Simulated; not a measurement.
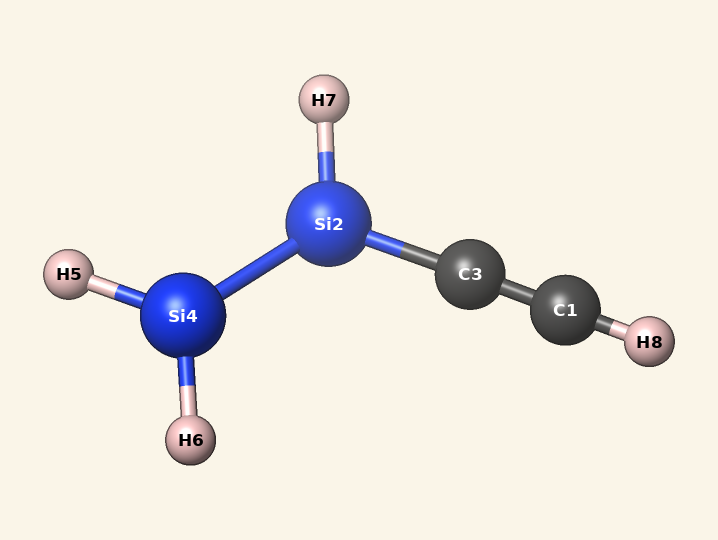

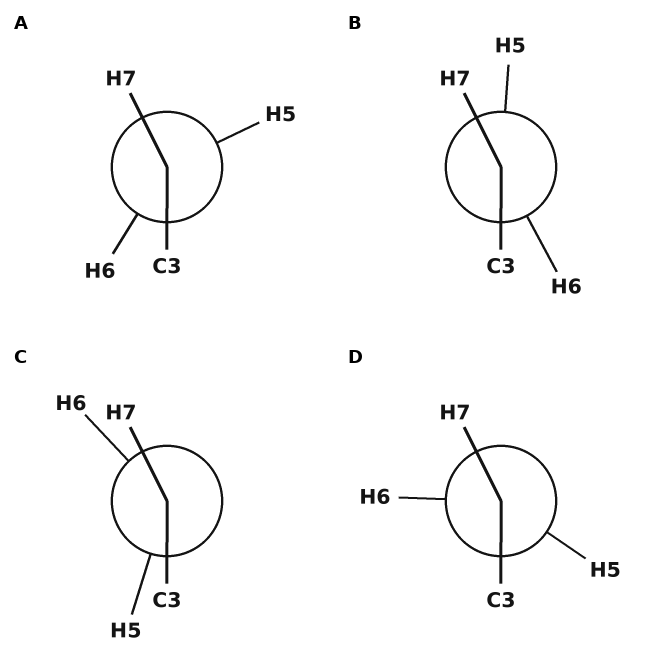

Distant atoms are faded towards the background colour. Bonds that would overlap in a projection are set slightly apart. The computed structure is the end point of a PBE0-D4/def2-TZVP optimisation. No frequency run is at hand to confirm it as a minimum.

Q: Which Newman projection shows the view along Si2–Si4, with Si2 in front?

A: B. The torsion angle C3–Si2–Si4–H5 is −176°, antiperiplanar (anti).

Timing: the PBE0-D4/def2-TZVP run behind this (8 atoms in its input) took 74 s (wall time) on 2 threads of AMD EPYC 7571. The host was shared with other jobs. The program was a development build.
